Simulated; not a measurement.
# Quasiparticle gap of Te2Pd (1T monolayer)

How far does one-shot GW move the PBEsol gap of Te2Pd (1T monolayer)?

Main program and level: unnamed code; PBEsol, then G0W0 on it, plane waves, PAW.

### Step 1. The starting structure

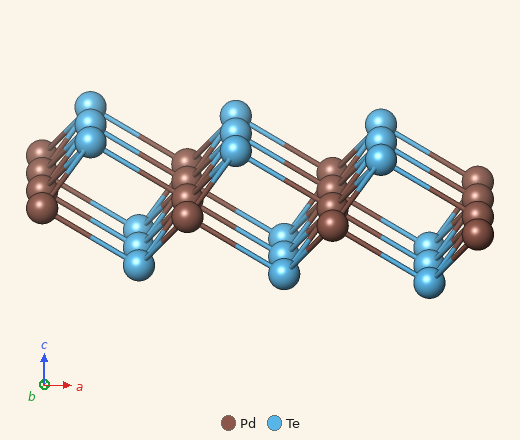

Start, viewed nearly edge on; palladium brown, tellurium blue. 3×3×1 cells are drawn. Some periodic images of atoms are drawn too.

The cell holds 3 atoms: 1 Pd and 2 Te. Its edges and angles: a = 3.971 Å, b = 3.971 Å, c = 28.600 Å, α = 90.0°, β = 90.0°, γ = 120.0°. Vacuum lies along c.

The structure was relaxed with PBEsol. The runs that relaxed it are not among those shown. Spin-orbit coupling is left out unless a step names it. The default PAW set here is soft_2. Its files were made with PBE. The Coulomb interaction is cut off across the vacuum.

### Step 2. Bands along the symmetry lines

Levels along a band path and on the mesh show where this functional puts the band edges.

This step: DFT, PBEsol, plane waves, PAW.

The input, input.yaml:

```yaml
crystal:
  lattice:
    - [3.9710432562, 0.0, 0.0]
    - [-1.9855216281, 3.4390243394, 0.0]
    - [0.0, 0.0, 28.6]
  atoms:
    - { symbol: Pd, position: [0.0, 0.0, 0.5] }
    - { symbol: Te, position: [0.3333333333, 0.6666666667, 0.5475690904] }
    - { symbol: Te, position: [0.6666666667, 0.3333333333, 0.4524309096] }
  periodic: [true, true, false]
kpoints:
  mp_grid: { grid: [6, 6, 1] }
  band_path:
    path:
      - [0, 0, 0]
      - [0.5, 0, 0]
      - [0.3333333333333, 0.3333333333333, 0]
      - [0, 0, 0]
    npoints: 10
hamiltonian:
  xc: pbesol
scf:
  occupations: { method: fermi_dirac, width: 0.02 }
  n_extra_bands: 5
output:
  eigenvalues: true
  write_density: true
  write_potential: true
  elf: true
  volumetric_format: npy
```

Command:

```console
$ dft run input.yaml --threads 4 --pin off --max-ram 13824MiB --backend cpu --events-out ev --progress --plain --runs-dir out
```

Numbers of over 12 decimals in the logs are rounded to 6 here.

What it wrote:

```text
scf.n_extra_bands = 5 over 25 filled bands (N_el = 50.0): the run solves 30 bands
Engine: dft, aarch64-unknown-linux-gnu
Pseudopotentials: kind: paw
Pseudopotential: Pd, paw, valence charge 18, recommended cutoff 420 eV (normal), Pd.paw
Pseudopotential: Te, paw, valence charge 16, recommended cutoff 420 eV (normal), Te.paw
Functional definition: PBEsol
  exchange = pbesol_x
  correlation = pbesol_c
Crystal: 3 atoms, lattice volume = 390.576 Å³
Basis set: ecut = 420 eV, 7715 PW (Γ)
Bands: 30, of which v1, the nominal top of the filled ones, is band 25 counted from 1 (24 counted from 0)
Symmetry: 12 space group operations
Space group: P-3m1 (ITA 164), of the structure as read, at distance tolerance 7.3e-5 Å
k-points: 7 of 36
Non-local potential: Pd, projectors of the file, l = 0: 2, l = 1: 2, l = 2: 2, l = 3: 1
Non-local potential: Te, projectors of the file, l = 0: 2, l = 1: 2, l = 2: 2, l = 3: 2
PAW form: soft (Blöchl's): semilocal exchange-correlation on the pseudo side does not see the compensation charge
PAW frozen core: Pd, regenerated for the run's functional, and the local potential with it (the file was generated under x = pbe(κ = 0.804, μ = 0.219515), c = pbe(β = 0.066725))
PAW frozen core: Te, regenerated for the run's functional, and the local potential with it (the file was generated under x = pbe(κ = 0.804, μ = 0.219515), c = pbe(β = 0.066725))
PAW one-centre angular grid: Pd, 590 points (default); XC on 64 Gauss nodes
PAW one-centre angular grid: Te, 590 points (default); XC on 64 Gauss nodes
Initial density: superposition of atomic densities (neutral atoms: chi_scale 0, normalization atom), corrected by the library's trained network
Initial wavefunctions: pseudopotential atomic-orbital guess
Functional: x = pbesol(κ = 0.804, μ = 0.123457), c = pbesol(β = 0.046)
SCF iter   1: F=—  HF=-20710.299428 eV  |F-HF|=—  |Δ(HF+E_count)|=         —  Δρ=4.12e-3  dr2=8.90e-2  ethr=1.77e-3  ⟨swp⟩=16.0  Hψ=1536  notcnv=0
preconditioner: auto → Resta (q_TF=auto, 1.937 Å⁻¹)  ε∞=2.1  [insulator: Δε(μ)=0.533 eV  Ē_g=8.259 eV  σ=0.020 eV  W_gap=1.00  n_scr=46 (ndim 8)  ℏωp=8.8 eV  f_vac=0.765  D(μ)=0.00/eV (n_scr^D=0)  ε∞_Penn≈2.1  vacuum switching on, ρ_ref=4.9e-3 e/Å³]
SCF iter   2: F=—  HF=-20710.305349 eV  |F-HF|=—  |Δ(HF+E_count)|=   5.92e-3  Δρ=4.58e-3  dr2=1.39e-1  ethr=1.78e-4  ⟨swp⟩=4.3  Hψ=585  notcnv=0  defer=2
SCF iter   3: F=—  HF=-20710.284505 eV  |F-HF|=—  |Δ(HF+E_count)|=   2.08e-2  Δρ=7.25e-4  dr2=3.47e-3  ethr=1.78e-4  ⟨swp⟩=3.0  Hψ=331  notcnv=0  defer=2
SCF iter   4: F=—  HF=-20710.284302 eV  |F-HF|=—  |Δ(HF+E_count)|=   2.02e-4  Δρ=3.41e-4  dr2=9.82e-4  ethr=6.95e-6  ⟨swp⟩=4.3  Hψ=534  notcnv=0  defer=2
SCF iter   5: F=—  HF=-20710.284016 eV  |F-HF|=—  |Δ(HF+E_count)|=   2.86e-4  Δρ=8.36e-5  dr2=4.67e-5  ethr=1.96e-6  ⟨swp⟩=3.3  Hψ=424  notcnv=0  defer=2
SCF iter   6: F=—  HF=-20710.284094 eV  |F-HF|=—  |Δ(HF+E_count)|=   7.76e-5  Δρ=2.23e-5  dr2=2.94e-6  ethr=9.34e-8  ⟨swp⟩=3.4  Hψ=443  notcnv=0  defer=2
SCF iter   7: F=-20710.284094 eV  HF=-20710.284094 eV  |F-HF|=6.57e-8  |Δ(HF+E_count)|=   6.00e-7  Δρ=3.96e-6  dr2=8.32e-8  ethr=2.00e-10  ⟨swp⟩=8.7  Hψ=1096  notcnv=0
SCF 1 converged in 7 iterations: F = -20710.284094 eV  dr2 = 8.32e-8
  greatest PAW one-centre occupation: 0.999 electrons in one spin orbital (limit 2), on the Pd atom at site 0 (counted from 0), in its partial waves of l = 0
NSCF: frozen V_eff on 31 k-points
WARN: The output density's exchange-correlation potential varies sharply where the density is thin. Do not read a vacuum level from v_tot or v_xc, or from such a field of the output density. On a cell that repeats whose density bears no net charge and no dipole along the vacuum's axis use v_es (v_loc + v_h of the components); under efield.dipole_correction with no amplitude use v_es + v_field, which holds any externa [...]
SCF converged after 7 iterations
Free energy (F): -20710.284094 eV
Harris-Foulkes:  -20710.284094 eV  (|F-HF|=6.57e-8)
Internal energy: -20710.284093 eV  (E = F + TS)
E sigma→0 (E₀):  -20710.284094 eV
Entropy (-TS):   -0.000001 eV (-0.000 meV/atom)
Fermi energy:    -4.410055 eV
--- Per-component energies (eV) ---
  E_band       = -1556.211553
  E_kinetic    = 875.821222
  E_local      = -100417.180305  (includes V_loc(G=0)·N_el)
  E_nonlocal   = -397.559885
  E_hartree    = 49946.351218
  E_xc         = -414.734931
  E_vxc        = -419.895673  (∫ρ·V_xc dr)
  E_paw        = -12854.197789  (= ΣΔE_a)
  E_vpaw       = -1090.103538  (= ΣTr[D̂ρ^β])
  E_aug_tail   = -0.000177  (compensation charges beyond the density's cutoff)
  E_ewald      = 42550.164399
  E_core_change = 1.052154  (= ΣΔE_core)
  E_smearing   = -0.000001  (= −TS)
  E_closure    = -0.000000  (closes the sum)
  Σ components = -20710.284094   (vs F -20710.284094, Δ=0.00e0)
--- Band table (eV; the first three rows and the last of 7) ---
  k-point 0: bands = [... 21 lower, -6.6999, -5.3731, -4.6346, -4.6346, -2.8769, -2.8769, -0.6855 (-0.6877°), -0.6612, ... 1 higher]
  k-point 1: bands = [... 21 lower, -7.0168, -5.7165, -5.0751, -4.9639, -4.1628, -3.0582, -0.2401 (-0.2434°), -0.1237, ... 1 higher]
  k-point 2: bands = [... 21 lower, -7.5276, -7.0030, -6.1239, -5.8006, -3.9225, -3.1037, -0.8018, 0.4252, ... 1 higher]
  k-point 6: bands = [... 21 lower, -8.0886, -7.2257, -6.7511, -6.7511, -4.0551, -4.0551, 0.3889, 1.8628, ... 1 higher]
  ° read free of the cell's end (the report's vacuum.weakly_bound_levels)
```

Wall time 3.7 s (4 threads of Arm Neoverse V1, shared host); peak memory 0.69 GiB.

This step gave:

* filled bands: 25
* gap: 0.2535 eV
* valence top at: Γ
* conduction bottom at: k = (0.200, 0.000, 0.000)
* least direct gap: 0.5562 eV
* cell height: 28.60 Å
* thickness between outer atoms: 2.721 Å
* ionisation potential (top face): 4.635 eV
* electron affinity (top face): 4.381 eV

Over mesh and path the gap is 0.253 eV, from k = Γ to k = (0.200, 0.000, 0.000). The least direct gap found is 0.556 eV, at k = (0.200, 0.000, 0.000). The program's warnings for this run: xc potential rough in thin density.

The electronic bands at the labelled points (eV, zero at the top of the highest nominally filled band):

```csv
point,band 22,band 23,band 24,band 25,band 26,band 27,band 28,band 29
Γ,-2.07,-0.74,0.00,0.00,1.76,1.76,3.95,3.97
M,-3.31,-2.78,-2.18,-1.75,1.10,1.55,3.57,4.96
K,-3.45,-2.59,-2.12,-2.12,0.58,0.58,5.02,6.50
Γ,-2.07,-0.74,0.00,0.00,1.76,1.76,3.95,3.97
```

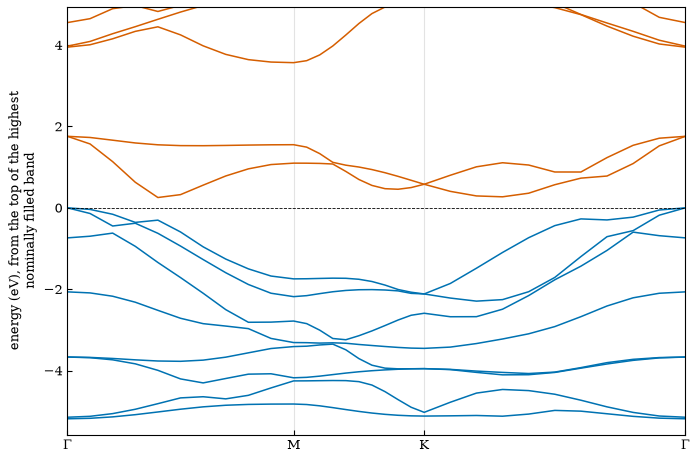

Electronic bands along the path; lines of filled and empty bands in two colours.

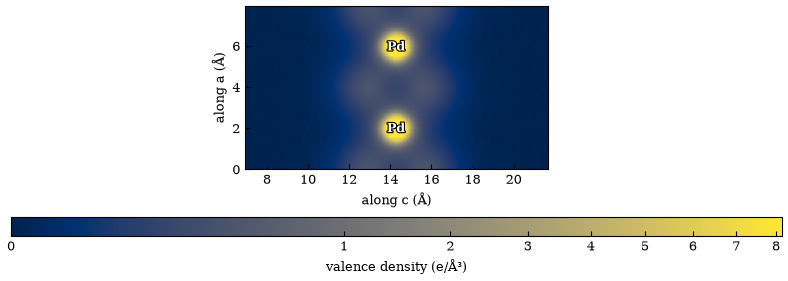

Valence density in the ca plane at fractional y = 0.000, with atoms of Pd within 0.2 Å of it. It is the smooth field of the valence electrons, not physical close to the nuclei. The map starts off the cell's origin, so that atoms lie inside it. The colour scale is stretched toward low values. The far vacuum is left out of the map.

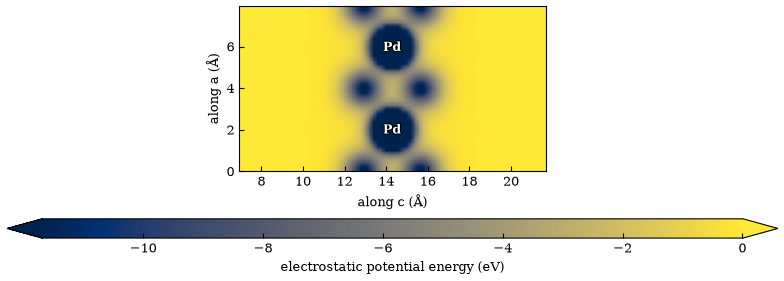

Electrostatic potential energy in the ca plane at fractional y = 0.000, with atoms of Pd within 0.2 Å of it. With pseudopotentials it is smooth inside the atoms' cores, unlike the true potential. The map starts off the cell's origin, so that atoms lie inside it. The far vacuum is left out of the map.

### Step 3. The quasiparticle correction

G0W0 replaces the xc potential by a self-energy built once from the orbitals of the start. Levels are corrected in the window of bands that the input names, at points of the mesh.

This step: G0W0 on PBEsol, plane waves, PAW.

input.yaml, the sections that differ from step 2:

```yaml
kpoints:
  mp_grid: { grid: [6, 6, 1] }
scf:
  occupations: { method: fixed }
  convergence: { dr2_threshold: 1.0e-10 }
gw:
  n_empty_bands: 519
  ecut_chi: 70.0
  qp_bands: [v2, c2]
  qp_kpoints: band_edges
  screening: { model: contour_deformation }
# crystal, hamiltonian: as in step 2
# output: removed
```

What it wrote:

```text
[...]
Crystal: 3 atoms, lattice volume = 390.576 Å³
Basis set: ecut = 420 eV, 7715 PW (Γ)
Bands: 30, of which v1, the nominal top of the filled ones, is band 25 counted from 1 (24 counted from 0)
Symmetry: 12 space group operations
[...]
k-points: 7 of 36
[...]
SCF iter   1: F=—  HF=-20710.303671 eV  |F-HF|=—  |Δ(HF+E_count)|=         —  Δρ=4.23e-3  dr2=8.88e-2  ethr=1.77e-3  ⟨swp⟩=6.4  Hψ=1044  notcnv=0  defer=21
[...]
SCF iter  10: F=-20710.284094 eV  HF=-20710.284094 eV  |F-HF|=3.27e-11  |Δ(HF+E_count)|=  4.73e-11  Δρ=5.68e-8  dr2=9.68e-12  ethr=1.00e-12  ⟨swp⟩=21.7  Hψ=1243  notcnv=0
SCF 1 converged in 10 iterations: F = -20710.284094 eV  dr2 = 9.68e-12
[...]
NSCF: frozen V_eff on 7 k-points
G₀W₀ screening: q 1/7
[... further progress lines ...]
SCF converged after 10 iterations
Free energy (F): -20710.284094 eV
[...]
Internal energy: -20710.284094 eV  (E = F + TS)
E sigma→0 (E₀):  -20710.284094 eV
Fermi energy:    -4.634485 eV
[...]
--- Band table (eV; the first three rows and the last of 7) ---
  k-point 0: bands = [... 21 lower, -6.6998, -5.3729, -4.6345, -4.6345, -2.8767, -2.8767, -0.6851 (-0.6873°), -0.6610, ... 1 higher]
  k-point 1: bands = [... 21 lower, -7.0167, -5.7164, -5.0750, -4.9637, -4.1626, -3.0581, -0.2397 (-0.2431°), -0.1233, ... 1 higher]
  k-point 2: bands = [... 21 lower, -7.5275, -7.0029, -6.1238, -5.8004, -3.9223, -3.1035, -0.8017, 0.4255, ... 1 higher]
  k-point 6: bands = [... 21 lower, -8.0886, -7.2256, -6.7510, -6.7510, -4.0550, -4.0550, 0.3890, 1.8631, ... 1 higher]
  ° read free of the cell's end (the report's vacuum.weakly_bound_levels)
--- G₀W₀: contour deformation, 8 samples at zero and on the imaginary axis and 1 off it, 36 q-points, 519 empty bands' worth ---
  eigenvalues of the whole cell's RPA ε∞ on this k-mesh (on a slab, of 1 + 4πα/V) = 1.1833, 12.1819, 12.1819; static W/v taken at q = 0 is 0.279140
  gw.qp_kpoints: band_edges: 6 of 7 stored k-points solved, in 1 pass; an edge of the gap read off the rows below is read off those points alone
    valence top: of the k-points left out ik 3 came nearest to being solved in a further pass, in band 25 (counted from 1, as in the quasiparticle table): it holds the edge there only if its correction is more favourable than any solved in that band by at least 1.691 eV; those differ by 0.127 eV
    conduction bottom: of the k-points left out ik 3 came nearest to being solved in a further pass, in band 26 (counted from 1, as in the quasiparticle table): it holds the edge there only if its correction is more favourable than any solved in that band by at least 0.582 eV; those differ by 0.084 eV
  `?` marks the rows in doubt; gw_qp.tsv's column doubts and the gw_qp event give each row's grounds
    ik  band        ε_KS         Σx   Σc(E_QP)       V_xc       Z   E_QP_lin       E_QP  E_QP is
     0    24     -4.6345   -15.8407     0.5720   -15.2066  0.6557    -4.6969    -4.6966  root
     0    25     -4.6345   -15.8407     0.5720   -15.2066  0.6557    -4.6969    -4.6966  root
     0    26     -2.8767   -16.6884    -2.7205   -19.7898  0.6479    -2.4861    -2.4959  root
     0    27     -2.8767   -16.6884    -2.7205   -19.7898  0.6479    -2.4861    -2.4959  root
     1    24     -5.0750   -17.5485     1.1668   -16.3263  0.6628    -5.1268    -5.1304  root
     1    25     -4.9637   -14.1993     0.7232   -13.3419  0.6412    -5.0997    -5.0980  root
     1    26     -4.1626   -15.7178    -2.1903   -18.2491  0.6563    -3.8096    -3.8216  root
     1    27     -3.0581   -15.3563    -2.9462   -18.6411  0.6276    -2.7111    -2.7194  root
     2    24     -6.1238   -18.3149     1.8649   -16.3762  0.6376    -6.1981    -6.1975  root
     2    25     -5.8004   -17.0398     1.4294   -15.5382  0.6302    -5.8730    -5.8727  root
     2    26     -3.9223   -15.0251    -2.3920   -17.7137  0.6394    -3.6136    -3.6257  root
     2    27     -3.1035   -15.1643    -3.0347   -18.5334  0.6201    -2.7627    -2.7691  root
     4    24     -6.3453   -21.6269     2.4770   -19.1378  0.6391    -6.3574    -6.3573  root
     4    25     -5.0718   -16.0805     1.0213   -14.9552  0.6432    -5.1769    -5.1758  root
     4    26     -4.0664   -14.4183    -2.5387   -17.2722  0.6493    -3.7386    -3.7512  root
     4    27     -3.7536   -14.6702    -2.6517   -17.6341  0.6349    -3.4303    -3.4413  root ?
     5    24     -6.7776   -20.9711     2.8735   -18.0455  0.6217    -6.8307    -6.8298  root
     5    25     -6.0610   -18.3660     1.9545   -16.3307  0.6337    -6.1422    -6.1418  root
     5    26     -4.0762   -14.6189    -2.5107   -17.4407  0.6468    -3.7541    -3.7651  root
     5    27     -3.5329   -14.8517    -3.0204   -18.1923  0.6218    -3.1976    -3.2127  root
     6    24     -6.7510   -24.4463     3.5418   -20.8976  0.6139    -6.7580    -6.7580  root
     6    25     -6.7510   -24.4463     3.5418   -20.8976  0.6139    -6.7580    -6.7580  root
     6    26     -4.0550   -14.2012    -2.7128   -17.2230  0.6413    -3.7342    -3.7459  root
     6    27     -4.0550   -14.2012    -2.7128   -17.2230  0.6413    -3.7342    -3.7459  root
```

Run time: 3.7 min. Hardware: 4 threads; peak memory 3.6 GiB; 14 min of CPU time.

Numbers from this step:

```yaml
bands_summed: 544
plane_waves_in_the_screening_matrix: 537
q_points_in_the_mesh: 36
g0w0_gap_over_the_corrected_points: 0.8750 eV
k_of_the_valence_top: 0, 0, 0
k_of_the_conduction_bottom: 0, 0.1667, 0
starting_gap_on_the_mesh: 0.4718 eV
z_at_the_valence_top: 0.6557
z_at_the_conduction_bottom: 0.6563
least_direct_g0w0_gap_over_the_corrected_points: 1.276 eV
```

Over 6 of 7 irreducible mesh points the G0W0 gap is 0.875 eV, from k = Γ to k = (0.000, 0.167, 0.000). The PBEsol gap of this run on the mesh is 0.472 eV. The two states that bound the G0W0 gap lie that far apart at the start, so the correction of the gap is 0.875 − 0.472 = +0.403 eV. The start of this run differs from the step before in occupations. The program marks 1 of the 24 corrected levels as in doubt (Σc rises), neither edge state among them.

Labels follow the order of the start: v1 is the top filled band, c1 the lowest empty one; levels that stay degenerate share a row, the window can cut a multiplet, doubted levels are not marked in this list, bands outside the window were not corrected, and the list may be a part of the corrected levels. The levels before and after the correction (eV, zero at the valence-band top of each column):

```csv
,conduction bottom,valence top
Kohn-Sham,0.47,0.00
G0W0,0.87,0.00
```

```csv
,level,occupation,energy (eV)
Kohn-Sham,Γ v2-v1,2,0.000
Kohn-Sham,Γ c1-c2,0,1.758
Kohn-Sham,(0 0.167 0) v2,2,-0.441
Kohn-Sham,(0 0.167 0) v1,2,-0.329
Kohn-Sham,(0 0.167 0) c1,0,0.472
Kohn-Sham,(0 0.167 0) c2,0,1.576
G0W0,Γ v2-v1,2,0.000
G0W0,Γ c1-c2,0,2.201
G0W0,(0 0.167 0) v2,2,-0.434
G0W0,(0 0.167 0) v1,2,-0.401
G0W0,(0 0.167 0) c1,0,0.875
G0W0,(0 0.167 0) c2,0,1.977
```

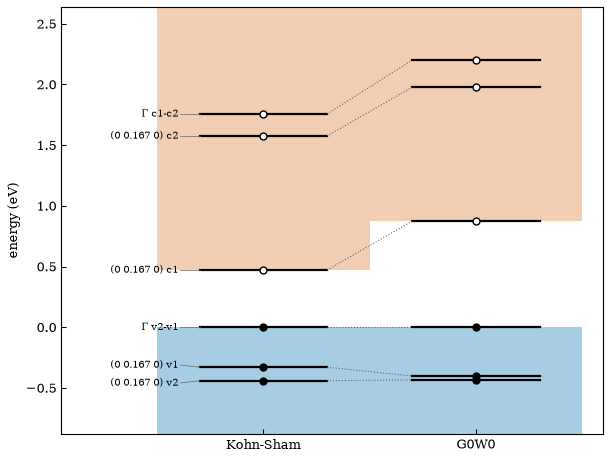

Levels before and after the correction. Shaded: valence and conduction bands. Filled marks are occupied levels, open marks empty ones.

The parts of the quasiparticle energy for the two states that bound the G0W0 gap, in eV on the run's own scale (QP = start + Σx + Σc − Vxc, with Σc at the quasiparticle energy):

```csv
edge,k,band,start,Σx,Σc,Vxc,Z,QP
valence top,Γ,24,−4.635,−15.841,0.572,−15.207,0.656,−4.697
conduction bottom,"(0.000, 0.167, 0.000)",26,−4.163,−15.718,−2.190,−18.249,0.656,−3.822
```

(Part 1 of 2 ends here.)

[Paths, hosts, dates, memory and timing lines, banners, echoed tables and standing remarks are left out of the program output.]

[Logs are printed without paths, hosts, clocks, repeated set-up lines and the standing remarks that a program may print on its own settings, such as how far it seeks lower states.]

[Runs of the session that timed out or met a known fault of the program may be left out.]

[Cells called generated may have been cut or substituted from an entry of the Crystallography Open Database or the Materials Project.]

[Hosts, paths, dates, database ids (printed as entryN), source tags and the programs' standing remarks are cut or masked in the printed files.]
